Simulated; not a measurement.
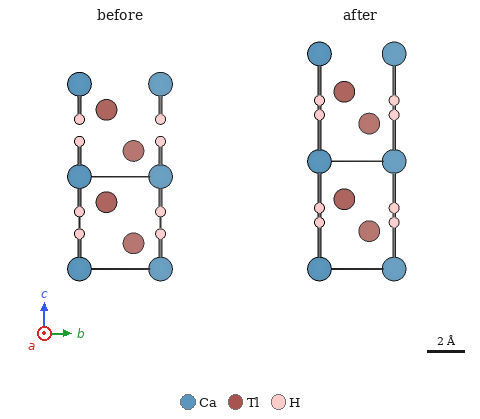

The structure of a crystal of CaTl2H2 (built on the Rb2PdC2 type) (coarse preliminary run) before (left) and after (right) a relaxation, at one scale.

The picture is a ball-and-stick view of the cell of the calculation, repeated 1 × 1 × 2 with one cell outlined, seen along the a axis.

Case: Rb2PdC2 type (P-3m1, No. 164).

Computed with an electronic-structure code, DFT PBE, scalar-relativistic, plane waves, PAW. (plane-wave cutoff 420 eV; k-point mesh 6 × 6 × 4; occupations gaussian; smearing width 0.1 eV; no spin polarisation; cell and atoms relaxed; force threshold 0.04 eV/Å; at most 70 steps)

Describe what moved and what it gained.

Answer. The largest moves relative to the cell, 0.44 Å, are those of Tl atoms. By element the largest moves are Tl 0.44 Å, H 0.31 Å. Ca stays in place. The volume changes by −1.3 %, with a = b 5.145 → 4.738 Å (−7.9 %), c 5.079 → 5.912 Å (+16.4 %). Among the contacts that change: Ca–H 1.934 → 2.558 Å, H–H 1.210 → 0.796 Å. The space group stays P-3m1 (No. 164). The energy falls by 270 meV per atom in 11 accepted moves (13 points after the start). The largest force component goes from 2.5 to 0.011 eV/Å. The pressure goes from 0.78 to 0.14 GPa. The line search rejected the trial step at point 2 of the run, counted from 0. The SCF was repeated once at an unchanged geometry on a basis and grid sized afresh for the cell, which shifted the energy by 1.9 meV per atom at most. Cost: 46 s on 1 thread of Arm Neoverse V2 (shared host), peak memory 0.39 GiB.

Limits of the set-up: without a dispersion correction the spacing of layers or molecules that only dispersion holds together is unreliable.
